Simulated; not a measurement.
# Simulated STM of Os(0001)-(√3×√3)R30°-O, hcp site, part 3 of 3

Aim: Tersoff-Hamann images and vacuum spectra of Os(0001)-(√3×√3)R30°-O, hcp site.

Plane-wave DFT, PBE, built-in PAW (the session's first sound run).

So far, work function, upper face (eV): step 2 (relaxation) 5.65; step 3 (images and spectra) 5.66.

## Step 4: Another functional: hamiltonian.xc = "lda"

This step: plane-wave DFT, LDA, built-in PAW; Tersoff-Hamann images, but for the change named below.

The geometry is kept and the functional is LDA; other changes against the main runs: but for the change named below files.

File input.yaml:

```yaml
crystal:
  lattice:
    - [4.7458192127, 0.0, 0.0]
    - [2.3729096064, 4.11, 0.0]
    - [0.0, 0.0, 24.9332504132]
  atoms:
    - { symbol: Os, position: [0.0, 0.3333333333, 0.3409102247] }
    - { symbol: Os, position: [0.3333333333, 0.6666666667, 0.3409102247] }
    - { symbol: Os, position: [0.6666666667, 0.0, 0.3409102247] }
    - { symbol: Os, position: [-1.7e-09, 0.0, 0.4276710747] }
    - { symbol: Os, position: [0.333333335, 0.3333333317, 0.4276710747] }
    - { symbol: Os, position: [0.6666666667, 0.6666666683, 0.4276710747] }
    - { symbol: Os, position: [0.0, 0.3333333333, 0.5158178712] }
    - { symbol: Os, position: [0.3333333333, 0.6666666667, 0.5158178712] }
    - { symbol: Os, position: [0.6666666667, 0.0, 0.5131542078] }
    - { symbol: Os, position: [-0.0008701964, 0.0, 0.6008274605] }
    - { symbol: Os, position: [0.3342035297, 0.3324631369, 0.6008274605] }
    - { symbol: Os, position: [0.6666666667, 0.6675368631, 0.6008274605] }
    - { symbol: O, position: [0.6666666667, 1.0, 0.6537092629] }
kpoints:
  mp_grid: { grid: [18, 18, 1] }
hamiltonian:
  xc: lda
scf:
  occupations: { method: fermi_dirac, width: 0.05 }
  convergence: { dr2_threshold: 1.0e-09 }
  n_extra_bands: 26
efield:
  axis: 3
  dipole_correction: true
  ramp_position: 0.97
  ramp_width: 0.06
output:
  band_densities: [{ e_range: [-0.5, 0] }, { e_range: [0, 0.5] }]
  write_potential: true
  write_density: true
  volumetric_format: npy
```

Run with:

```
> dft run input.yaml --threads 4 --pin off --max-ram 12288MiB --backend cpu --events-out ev --progress --plain --runs-dir out
```

Numbers of over 12 decimals in the logs are rounded to 6 here.

The program printed:

```text
[...]
Crystal: 13 atoms, lattice volume = 486.331 Å³
Basis set: ecut = 420 eV, 9461 PW (Γ)
Bands: 125, of which v1, the nominal top of the filled ones, is band 99 counted from 1 (98 counted from 0)
Symmetry: 6 space group operations
[...]
k-points: 37 of 324 (time reversal used)
[...]
SCF iter   1: F=—  HF=-133968.268528 eV  |F-HF|=—  |Δ(HF+E_count)|=         —  Δρ=9.02e-3  dr2=1.01e0  ethr=1.77e-3  p=-0.026 e·Å  D=-9.66e-3 V/Å  ΔV_dip=0.24 eV  dr2_dipole=3.03e-2  V_vac-E_F(+/−)=5.97/5.73 eV  ⟨swp⟩=8.5  Hψ=21895  notcnv=0  defer=232
[...]
SCF iter  10: F=-133968.223833 eV  HF=-133968.223833 eV  |F-HF|=7.68e-9  |Δ(HF+E_count)|=   1.05e-8  Δρ=3.27e-7  dr2=9.76e-10  ethr=1.00e-12  p=-0.033 e·Å  D=-1.22e-2 V/Å  ΔV_dip=0.30 eV  dr2_dipole=1.69e-11  V_vac-E_F(+/−)=6.03/5.73 eV  ⟨swp⟩=16.8  Hψ=17750  notcnv=0
SCF 1 converged in 10 iterations: F = -133968.223833 eV  dr2 = 9.76e-10
[...]
SCF converged after 10 iterations
Free energy (F): -133968.223833 eV
[...]
Internal energy: -133968.137057 eV  (E = F + TS)
E sigma→0 (E₀):  -133968.180445 eV
Entropy (-TS):   -0.086776 eV (-6.675 meV/atom)
Fermi energy:    5.251808 eV
Dipole field:    D = -0.012222 V/Å  (p = -0.032849 e·Å, saw-weighted, corrected)
Work function:   Φ+ = 6.0349 eV   Φ− = 5.7302 eV
[...]
--- Band table (eV; the first three rows and the last of 37) ---
  k-point 0: bands = [... 95 lower, 4.3861, 4.8341, 4.8341, 4.8351, 5.5936, 5.6394, 5.6394, 6.0873, ... 22 higher]
  k-point 1: bands = [... 95 lower, 4.3770, 4.7655, 4.8352, 4.8737, 5.3484, 5.6303, 5.7272, 6.0685, ... 22 higher]
  k-point 2: bands = [... 95 lower, 4.3461, 4.6946, 4.8280, 4.9010, 5.0118, 5.6080, 5.7814, 5.9859, ... 22 higher]
  k-point 36: bands = [... 95 lower, 5.0748, 5.5591, 5.5700, 5.5700, 5.6865, 5.6865, 5.7390, 5.7477, ... 22 higher]
--- Band densities, each state counted as filled ---
  window                                       electrons  max residual (eV)  cut levels
  e_range: [-0.5, 0]                            6.277778             4.8e-6           0
  e_range: [0, 0.5]                             4.734568             1.3e-4           0
```

The job ended after 50 s (4 threads of AMD EPYC 9R14 (Zen 4), shared host; peak memory 3 GiB).

Numbers from this step:

| Quantity | Value |
| --- | --- |
| energy at zero smearing | -133968.1804 eV |
| work function, upper face | 6.035 eV |
| work function, lower face | 5.730 eV |
| dipole along the normal | -0.03285 e·Å |
| decay constant at -0.5 V | 1.458 Å⁻¹ |
| decay constant at +0.5 V | 1.514 Å⁻¹ |
| step between the vacuum levels | 0.3047 eV |

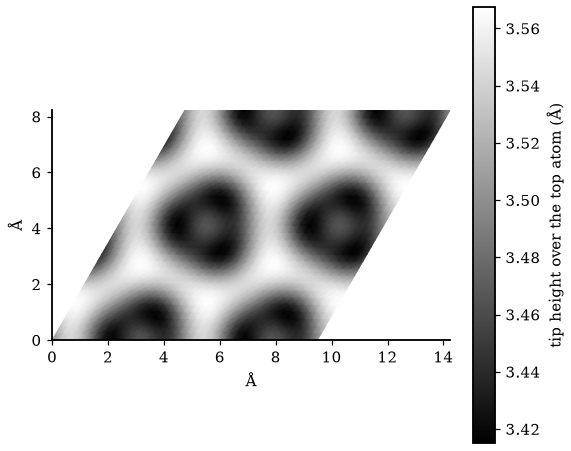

Tip height over the top atom over a1 and a2. Constant current at the density 7.113e-07 e/Å^3, sample bias -0.5 V. The cell is repeated, with its origin at the lower left corner.

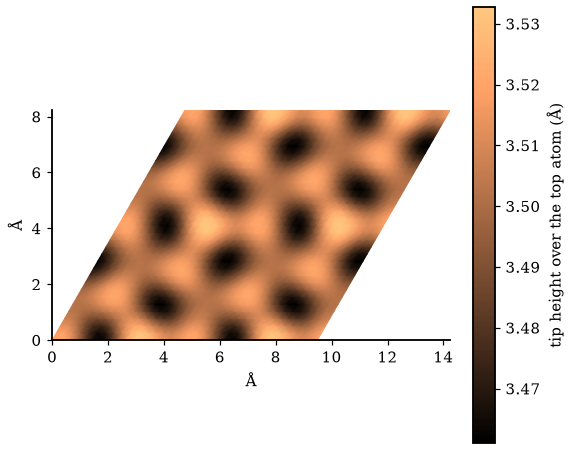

Tip height over the top atom over a1 and a2. Constant current at the density 3.832e-07 e/Å^3, sample bias +0.5 V. The cell is repeated, with its origin at the lower left corner.

The work function comes to 6.03 eV, +0.37 eV from the first level.

## Step 5: Another functional: hamiltonian.xc = "rpbe"

This step: plane-wave DFT, RPBE, built-in PAW; Tersoff-Hamann images, but for the change named below.

The geometry is kept and the functional is RPBE; other changes against the main runs: but for the change named below files.

input.yaml, as its differences from that of step 4:

```diff
@@ -22,3 +22,3 @@
 hamiltonian:
-  xc: lda
+  xc: rpbe
 scf:
```

The program printed:

```text
[...]
Crystal: 13 atoms, lattice volume = 486.331 Å³
Basis set: ecut = 420 eV, 9461 PW (Γ)
Bands: 125, of which v1, the nominal top of the filled ones, is band 99 counted from 1 (98 counted from 0)
Symmetry: 6 space group operations
[...]
k-points: 37 of 324 (time reversal used)
[...]
SCF iter   1: F=—  HF=-137334.860390 eV  |F-HF|=—  |Δ(HF+E_count)|=         —  Δρ=7.13e-3  dr2=6.59e-1  ethr=1.77e-3  p=-0.026 e·Å  D=-9.66e-3 V/Å  ΔV_dip=0.24 eV  dr2_dipole=2.59e-2  V_vac-E_F(+/−)=5.53/5.29 eV  ⟨swp⟩=8.4  Hψ=21658  notcnv=0  defer=239
[...]
SCF iter  11: F=-137334.873941 eV  HF=-137334.873941 eV  |F-HF|=5.82e-11  |Δ(HF+E_count)|=   2.50e-9  Δρ=1.92e-7  dr2=2.39e-10  ethr=1.00e-12  p=-0.029 e·Å  D=-1.08e-2 V/Å  ΔV_dip=0.27 eV  dr2_dipole=3.89e-14  V_vac-E_F(+/−)=5.51/5.25 eV  ⟨swp⟩=15.9  Hψ=16512  notcnv=0
SCF 1 converged in 11 iterations: F = -137334.873941 eV  dr2 = 2.39e-10
[...]
SCF converged after 11 iterations
Free energy (F): -137334.873941 eV
[...]
Internal energy: -137334.787658 eV  (E = F + TS)
E sigma→0 (E₀):  -137334.830800 eV
Entropy (-TS):   -0.086282 eV (-6.637 meV/atom)
Fermi energy:    5.732934 eV
Dipole field:    D = -0.010759 V/Å  (p = -0.028917 e·Å, saw-weighted, corrected)
Work function:   Φ+ = 5.5149 eV   Φ− = 5.2467 eV
[...]
--- Band table (eV; the first three rows and the last of 37) ---
  k-point 0: bands = [... 95 lower, 4.8683, 5.3096, 5.3169, 5.3169, 6.0411, 6.1207, 6.1207, 6.5710, ... 22 higher]
  k-point 1: bands = [... 95 lower, 4.8594, 5.2428, 5.3175, 5.3554, 5.8036, 6.1118, 6.2058, 6.5537, ... 22 higher]
  k-point 2: bands = [... 95 lower, 4.8289, 5.1731, 5.3078, 5.3841, 5.4735, 6.0899, 6.2634, 6.4787, ... 22 higher]
  k-point 36: bands = [... 95 lower, 5.5551, 6.0488, 6.0592, 6.0592, 6.1791, 6.1791, 6.2241, 6.2363, ... 22 higher]
--- Band densities, each state counted as filled ---
  window                                       electrons  max residual (eV)  cut levels
  e_range: [-0.5, 0]                            6.240741             3.2e-6           0
  e_range: [0, 0.5]                             4.759259             6.7e-5           0
```

Run time: 51 s. Hardware: 4 threads; peak memory 3.1 GiB.

This step gave:

```
energy at zero smearing        : -137334.8308 eV
work function, upper face      : 5.515 eV
work function, lower face      : 5.247 eV
dipole along the normal        : -0.02892 e·Å
decay constant at -0.5 V       : 1.396 Å⁻¹
decay constant at +0.5 V       : 1.459 Å⁻¹
step between the vacuum levels : 0.2683 eV
```

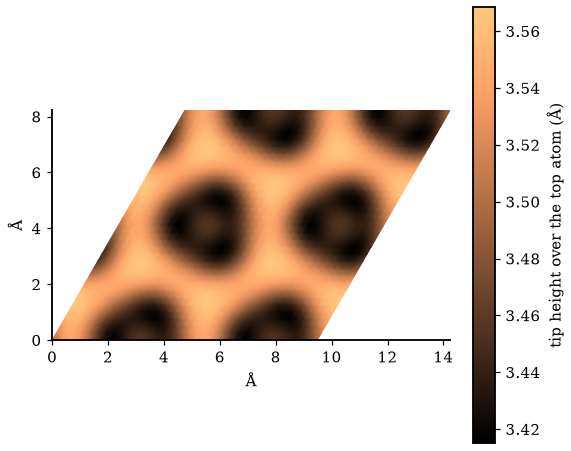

Tip height over the top atom over a1 and a2. Constant current at the density 9.853e-07 e/Å^3, sample bias -0.5 V. The cell is repeated, with its origin at the lower left corner.

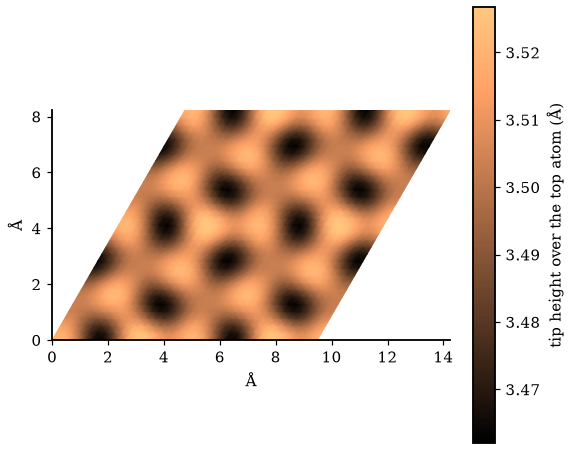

Tip height over the top atom over a1 and a2. Constant current at the density 5.287e-07 e/Å^3, sample bias +0.5 V. The cell is repeated, with its origin at the lower left corner.

The work function comes to 5.51 eV, -0.15 eV from the first level.

## Step 6: A changed input

This step: plane-wave DFT, PBE, built-in PAW; Tersoff-Hamann images.

A run with a changed input: it repeats the earlier run that gave the images with kpoints.mp_grid.grid from [18, 18, 1] to [4, 4, 1]; its output block differs too.

input.yaml, as its differences from that of step 5:

```diff
@@ -20,5 +20,5 @@
 kpoints:
-  mp_grid: { grid: [18, 18, 1] }
+  mp_grid: { grid: [4, 4, 1] }
 hamiltonian:
-  xc: rpbe
+  xc: pbe
 scf:
```

The program printed:

```text
[...]
Crystal: 13 atoms, lattice volume = 486.331 Å³
Basis set: ecut = 420 eV, 9461 PW (Γ)
Bands: 125, of which v1, the nominal top of the filled ones, is band 99 counted from 1 (98 counted from 0)
Symmetry: 6 space group operations
[...]
k-points: 4 of 16 (time reversal used)
[...]
SCF iter   1: F=—  HF=-137174.754845 eV  |F-HF|=—  |Δ(HF+E_count)|=         —  Δρ=7.32e-3  dr2=3.95e-1  ethr=1.77e-3  p=-0.026 e·Å  D=-9.66e-3 V/Å  ΔV_dip=0.24 eV  dr2_dipole=1.71e-3  V_vac-E_F(+/−)=5.57/5.33 eV  ⟨swp⟩=8.2  Hψ=2338  notcnv=0  defer=20
[...]
SCF iter  10: F=-137174.765738 eV  HF=-137174.765738 eV  |F-HF|=2.33e-10  |Δ(HF+E_count)|=   4.89e-9  Δρ=2.68e-7  dr2=2.95e-10  ethr=1.00e-12  p=-0.037 e·Å  D=-1.38e-2 V/Å  ΔV_dip=0.34 eV  dr2_dipole=7.58e-11  V_vac-E_F(+/−)=5.62/5.28 eV  ⟨swp⟩=14.5  Hψ=1798  notcnv=0
SCF 1 converged in 10 iterations: F = -137174.765738 eV  dr2 = 2.95e-10
[...]
SCF converged after 10 iterations
Free energy (F): -137174.765738 eV
[...]
Internal energy: -137174.684546 eV  (E = F + TS)
E sigma→0 (E₀):  -137174.725142 eV
Entropy (-TS):   -0.081192 eV (-6.246 meV/atom)
Fermi energy:    5.669940 eV
Dipole field:    D = -0.013799 V/Å  (p = -0.037087 e·Å, saw-weighted, corrected)
Work function:   Φ+ = 5.6243 eV   Φ− = 5.2803 eV
[...]
--- Band table (eV) ---
  k-point 0: bands = [... 95 lower, 4.7699, 5.1856, 5.2127, 5.2127, 5.9288, 6.0285, 6.0285, 6.4783, ... 22 higher]
  k-point 1: bands = [... 95 lower, 4.6410, 4.9686, 5.0846, 5.2537, 5.4974, 5.8412, 5.9496, 6.2139, ... 22 higher]
  k-point 2: bands = [... 95 lower, 5.1745, 5.4222, 5.6187, 5.8843, 5.9612, 6.3169, 6.4604, 6.5577, ... 22 higher]
  k-point 3: bands = [... 95 lower, 5.0258, 5.4916, 5.5612, 5.6428, 5.7719, 5.9492, 6.1434, 6.1698, ... 22 higher]
--- Band densities, each state counted as filled ---
  window                                       electrons  max residual (eV)  cut levels
  e_range: [-0.5, 0]                            5.250000             2.5e-6           0
  e_range: [0, 0.5]                             5.625000             6.7e-5           0
```

Wall time 5.9 s (4 threads); peak memory 1.3 GiB.

```csv
quantity,this run,earlier run,difference
"work function, upper face (eV)",5.624,5.664,-0.040
"work function, lower face (eV)",5.280,5.395,-0.12
dipole along the normal (e·Å),-0.03709,-0.02898,-0.0081
decay constant at -0.5 V (Å⁻¹),1.440,1.417,0.023
"corrugation at -0.5 V, setpoint from 3.5 Å (Å)",0.2491,0.1509,0.098
decay constant at +0.5 V (Å⁻¹),1.468,1.475,-0.0068
"corrugation at +0.5 V, setpoint from 3.5 Å (Å)",0.2409,0.06512,0.18
```

What moves beyond 0.01 in its unit (for the dipole 0.5 % and 5e-5 e·Å, for corrugations under 0.1 Å a tenth of their size): dipole along the normal (-0.0081 e·Å), corrugation at +0.5 V, setpoint from 3.5 Å (+0.176 Å), work function, lower face (-0.115 eV), corrugation at -0.5 V, setpoint from 3.5 Å (+0.0981 Å) and work function, upper face (-0.0399 eV), among others.

The change shows in the results, which are not taken further.

## Step 7: Varying the input

Another changed input: it repeats the earlier run that gave the images with scf.occupations.width from 0.05 removed and scf.occupations.method from fermi_dirac to tetrahedron; its output block differs too.

input.yaml, as its differences from that of step 6:

```diff
@@ -20,3 +20,3 @@
 kpoints:
-  mp_grid: { grid: [4, 4, 1] }
+  mp_grid: { grid: [18, 18, 1] }
 hamiltonian:
@@ -24,3 +24,3 @@
 scf:
-  occupations: { method: fermi_dirac, width: 0.05 }
+  occupations: { method: tetrahedron }
   convergence: { dr2_threshold: 1.0e-09 }
```

The program printed:

```text
[...]
Crystal: 13 atoms, lattice volume = 486.331 Å³
Basis set: ecut = 420 eV, 9461 PW (Γ)
Bands: 125, of which v1, the nominal top of the filled ones, is band 99 counted from 1 (98 counted from 0)
Symmetry: 6 space group operations
[...]
k-points: 37 of 324 (time reversal used)
[...]
SCF iter   1: F=—  HF=-137174.598480 eV  |F-HF|=—  |Δ(HF+E_count)|=         —  Δρ=7.13e-3  dr2=6.25e-1  ethr=1.77e-3  p=-0.026 e·Å  D=-9.66e-3 V/Å  ΔV_dip=0.24 eV  dr2_dipole=2.56e-2  V_vac-E_F(+/−)=5.61/5.37 eV  ⟨swp⟩=9.1  Hψ=20984  notcnv=0  defer=409
[...]
SCF iter  22: F=-137174.608433 eV  HF=-137174.608433 eV  |F-HF|=3.49e-10  |Δ(HF+E_count)|=   2.26e-8  Δρ=1.83e-7  dr2=4.11e-10  ethr=1.00e-12  p=-0.028 e·Å  D=-1.06e-2 V/Å  ΔV_dip=0.26 eV  dr2_dipole=1.58e-11  V_vac-E_F(+/−)=5.67/5.41 eV  ⟨swp⟩=1.0  Hψ=9890  notcnv=0
SCF 1 converged in 22 iterations: F = -137174.608433 eV  dr2 = 4.11e-10
[...]
SCF converged after 22 iterations
Stability not checked: this state was not tested for a lower state beside it, because cold or Methfessel-Paxton smearing, or corrected tetrahedra, fill the levels in a way that the test cannot read (fill_not_monotonic; see scf.lower_state_search)
Free energy (F): -137174.608433 eV
[...]
Internal energy: -137174.608437 eV  (E = F + TS)
E sigma→0 (E₀):  -137174.608433 eV
Entropy (-TS):   0.000004 eV (0.000 meV/atom)
Fermi energy:    5.598465 eV
Dipole field:    D = -0.010585 V/Å  (p = -0.028449 e·Å, saw-weighted, corrected)
Work function:   Φ+ = 5.6733 eV   Φ− = 5.4094 eV
[...]
--- Band table (eV; the first three rows and the last of 37) ---
  k-point 0: bands = [... 95 lower, 4.7428, 5.1768, 5.1908, 5.1908, 5.9146, 5.9961, 5.9961, 6.4456, ... 22 higher]
  k-point 1: bands = [... 95 lower, 4.7338, 5.1130, 5.1916, 5.2268, 5.6784, 5.9871, 6.0798, 6.4281, ... 22 higher]
  k-point 2: bands = [... 95 lower, 4.7028, 5.0439, 5.1817, 5.2564, 5.3482, 5.9650, 6.1372, 6.3517, ... 22 higher]
  k-point 36: bands = [... 95 lower, 5.4292, 5.9202, 5.9309, 5.9309, 6.0490, 6.0490, 6.0964, 6.1076, ... 22 higher]
--- Band densities, each state counted as filled ---
  window                                       electrons  max residual (eV)  cut levels
  e_range: [-0.5, 0]                            6.277778             2.5e-6           0
  e_range: [0, 0.5]                             4.722222             2.4e-6           0
```

The job ended after 61 s (4 threads; peak memory 3.1 GiB; 4 min of CPU time).

Numbers from this step:

```yaml
work_function_upper_face: 5.673 eV
work_function_lower_face: 5.409 eV
dipole_along_the_normal: -0.02845 e·Å
decay_constant_at_minus_0p5_v: 1.413 Å⁻¹
decay_constant_at_plus_0p5_v: 1.478 Å⁻¹
step_between_the_vacuum_levels: 0.2639 eV
```

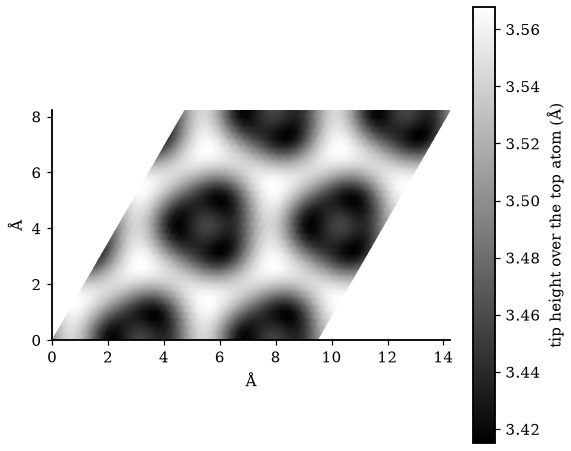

Tip height over the top atom over a1 and a2. Constant current at the density 8.831e-07 e/Å^3, sample bias -0.5 V. The cell is repeated, with its origin at the lower left corner.

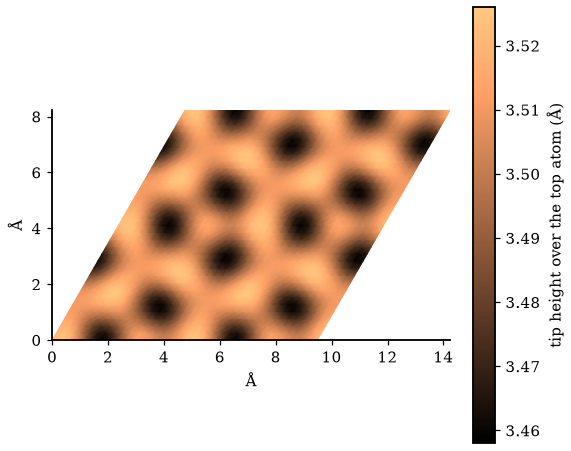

Tip height over the top atom over a1 and a2. Constant current at the density 4.684e-07 e/Å^3, sample bias +0.5 V. The cell is repeated, with its origin at the lower left corner.

```csv
quantity,this run,earlier run,difference
"work function, upper face (eV)",5.673,5.664,0.0091
"work function, lower face (eV)",5.409,5.395,0.014
dipole along the normal (e·Å),-0.02845,-0.02898,5.3e-4
decay constant at -0.5 V (Å⁻¹),1.413,1.417,-0.0036
"corrugation at -0.5 V, setpoint from 3.5 Å (Å)",0.1545,0.1509,0.0036
decay constant at +0.5 V (Å⁻¹),1.478,1.475,0.0029
"corrugation at +0.5 V, setpoint from 3.5 Å (Å)",0.06851,0.06512,0.0034
```

What moves beyond 0.01 in its unit (for the dipole 0.5 % and 5e-5 e·Å, for corrugations under 0.1 Å a tenth of their size): dipole along the normal (+0.000535 e·Å) and work function, lower face (+0.0141 eV).

## Step 8: Summary of results

```yaml
work_function: 5.66 eV
filled_states_sample_bias_minus_0p1_v_setpoint_the_mean_density_at_3p5_a: corrugation 0.13 Å, highest over O
filled_states_sample_bias_minus_0p5_v_setpoint_the_mean_density_at_3p5_a: corrugation 0.15 Å, highest 1.6 Å off the nearest upper atom (Os)
filled_states_sample_bias_minus_1_v_setpoint_the_mean_density_at_3p5_a: corrugation 0.11 Å, highest 1.6 Å off the nearest upper atom (Os)
empty_states_sample_bias_plus_0p1_v_setpoint_the_mean_density_at_3p5_a: corrugation 0.18 Å, highest 1.6 Å off the nearest upper atom (Os)
empty_states_sample_bias_plus_0p5_v_setpoint_the_mean_density_at_3p5_a: corrugation 0.065 Å, highest over O
empty_states_sample_bias_plus_1_v_setpoint_the_mean_density_at_3p5_a: corrugation 0.19 Å, highest over O
```

The bright spots lie over O or, by bias and height, over a site between the upper atoms in the filled states and over a site between the upper atoms or, by bias and height, over O in the empty states, with corrugations from 0.065 to 0.19 Å. Between 3 and 5 Å the density falls as exp(−2κz) with κ from 1.37 to 1.48 Å⁻¹, so the current drops by a factor of 15 to 19 per ångström. Windows of 0.1 eV or less hold few states of the mesh, so their images are sensitive to sampling. The Tersoff-Hamann model takes an s-wave tip and leaves out forces between tip and sample. The in-plane cell was held at the value typed in, not relaxed. Spin-orbit coupling is left out, which matters for the bands of elements this heavy.

[Logs are printed without paths, hosts, clocks, repeated set-up lines and the standing remarks that a program may print on its own settings, such as how far it seeks lower states.]

[Hosts, paths, dates, database ids (printed as entryN), source tags and the programs' standing remarks are cut or masked in the printed files.]
